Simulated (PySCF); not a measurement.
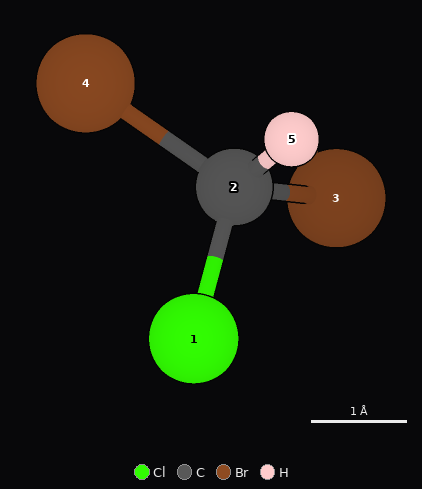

*The structure as given in the input (ball-and-stick view, seen at a tilt; atoms are numbered from 1 in the order of the input).*

Bond lengths as drawn: Br–C 1.93 Å, C–Cl 1.76 Å and C–H 1.09 Å.

# CHBr2Cl: frequency calculation

CHBr2Cl, computed with PBE0/pcSseg-1 displacements along normal modes, gas phase (PySCF 2.14.0).

Some settings of this run were made unusual or wrong on purpose. The input sets isotopic masses.

Input file
```
{"job": {"xc": "PBE0", "basis": "pcSseg-1", "grid": 2, "temperatures": [350, 700], "conv": 0.0001, "kind": "vib", "mass_numbers": [35, 12, 79, 79, 2]}, "charge": 0, "multiplicity": 1}
Cl     1.601127    -0.594477    -0.486204
C      0.044613    -0.013573     0.103650
Br    -0.273232     1.816437    -0.417725
Br    -1.400119    -1.162397    -0.457306
H      0.062098    -0.034581     1.188845
```

The first line tells a small driver script what to run in PySCF; the rest is the geometry in Å.

Command:
```bash
OMP_NUM_THREADS=1 python <driver script> task.json out
```

The program's output
```
mode    cm-1    km/mol   phi_rrr   E(+)/cm-1  E(-)/cm-1
  1    173.08     0.02       9.6      36.34      29.21
  2    207.05     0.00      -0.0      36.54      36.47
  3    290.79     0.06     -20.1      49.27      52.11
  4    562.69    12.25      18.4     102.57      98.60
  5    659.78    86.32       1.0     113.50     113.58
  6    752.99    91.09     227.7     139.50     121.02
  7    884.24    69.41       1.9     155.69     155.94
  8    907.07    58.70     -79.1     159.88     168.63
  9   2370.36     0.25   -1331.2     371.96     479.66
```

Outcome

- outcome: converged
- wavenumbers, lowest and highest: 173 and 2370 cm⁻¹
- hardware: 1 CPU thread, shared host
- wall time: 3.6 min
- peak memory: 0.71 GiB

Some settings of this run were drawn to be unusual or wrong; see conv = 0.0001 and grid = 2. It converged; results that depend on the unusual settings are not reference values.

Hardware used: one thread of AMD EPYC 7B13. The machine was shared with other jobs.
